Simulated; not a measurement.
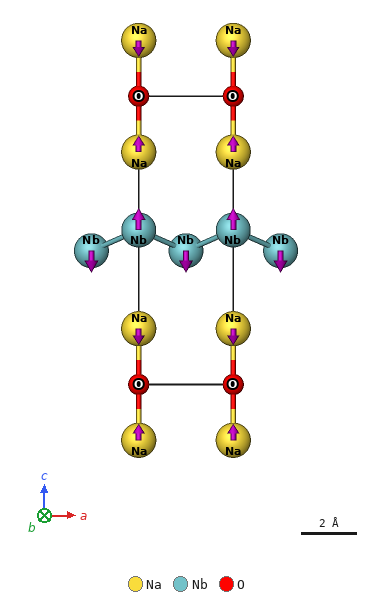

This is a relaxation of solid Na2Nb2O (a generated structure, set up in P-4m2) (coarse preliminary run). The starting structure is drawn; purple arrows show the displacements (the part carried along by the change of the cell is left out), 10 times their true length.

Style: ball-and-stick. Shown: the cell of the calculation, along the b axis.

Theory: DFT PBE, scalar-relativistic, plane waves, PAW. Settings: plane-wave cutoff 420 eV; k-point mesh 6 × 6 × 2; occupations gaussian; smearing width 0.1 eV; no spin polarisation; cell and atoms relaxed; force threshold 0.04 eV/Å; at most 70 steps.

What did the optimiser do to the structure, and how much energy did it gain?

Answer. Over 6 accepted moves (8 points after the start) the energy falls by 16.1 meV per atom. Largest force component: 0.63 eV/Å at the start, 0.019 eV/Å at the end. The pressure goes from 0.22 to 0.05 GPa. The line search rejected the trial step at point 5 of the run. At 1 point the geometry stayed and the basis and grid were re-selected for the new cell (energy shift of 0.1 meV per atom at most each time). The largest moves relative to the cell, 0.082 Å, are those of Nb atoms. Largest moves by element: Nb 0.082 Å, Na 0.061 Å. O stays in place. The volume changes by −1.0 %, with a = b 3.501 → 3.430 Å (−2.0 %), c 10.673 → 11.004 Å (+3.1 %). Near-neighbour distances that change, for instance: Nb–Nb 2.592 → 2.607 Å. Bond angles that change, for instance: Nb–Nb–Nb 145.5° → 137.0°, Nb–Nb–Nb 85.0° → 82.3°. The space group stays P-4m2 (No. 115). Cost: 110 s on 1 thread of Intel(R) Xeon(R) Processor @ 2.50GHz (Skylake/Cascade Lake), with other jobs on the host, peak memory 0.4 GiB.

Limits of the set-up: layers or molecules are held without a dispersion correction, so their spacing is unreliable.
